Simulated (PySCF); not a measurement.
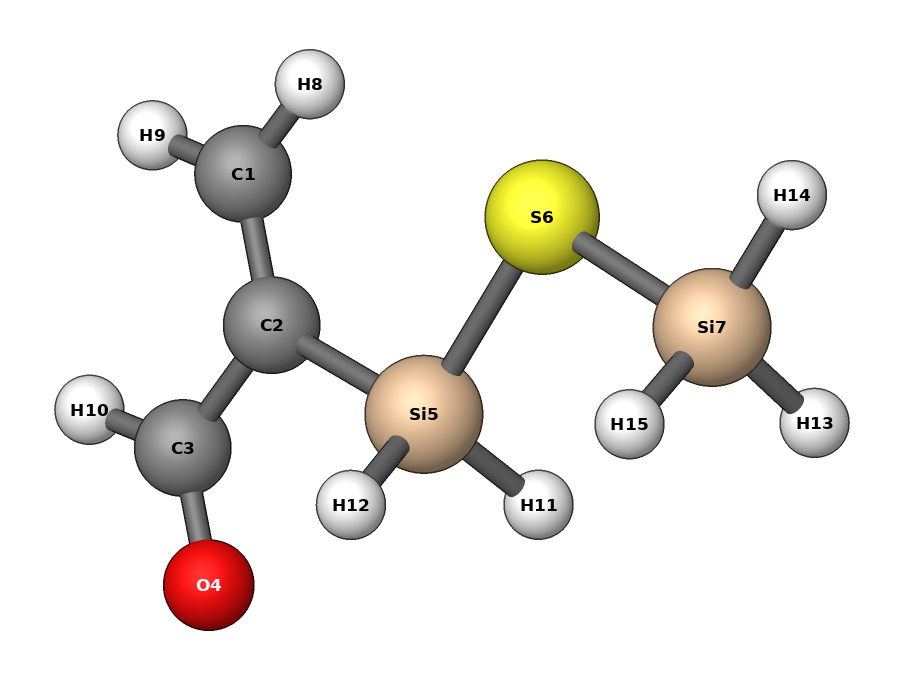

The computed structure is the end point of a GFN2-xTB optimisation. No frequency run is at hand to confirm it as a minimum. Level of theory: GIAO PBE0/pcSseg-1 NMR shielding, non-relativistic, gas phase (PySCF 2.14.0). Principal shieldings σ11 ≤ σ22 ≤ σ33, span Ω = σ33 − σ11, skew κ = 3(σiso − σ22)/Ω.

Give the shielding tensors of the Si atoms.

| atom | σ11 | σ22 | σ33 | σiso | Ω | κ |
| --- | --- | --- | --- | --- | --- | --- |
| Si5 | 349.0 | 376.3 | 432.8 | 386.0 | 83.8 | 0.35 |
| Si7 | 369.2 | 398.7 | 455.7 | 407.9 | 86.5 | 0.32 |

Shieldings and span in ppm.

The geometry is semi-empirical. Around Si such bond lengths and angles can be off by a tenth of an ångström or more and by several degrees, and values that hang on the shape move with them.

Time and hardware: the PBE0/pcSseg-1 NMR shielding run behind this (15 atoms in its input) took 1.8 min on one thread of Intel Xeon at 2.5 GHz, with a peak memory of 0.81 GiB. The host was shared with other jobs, which can slow a run.
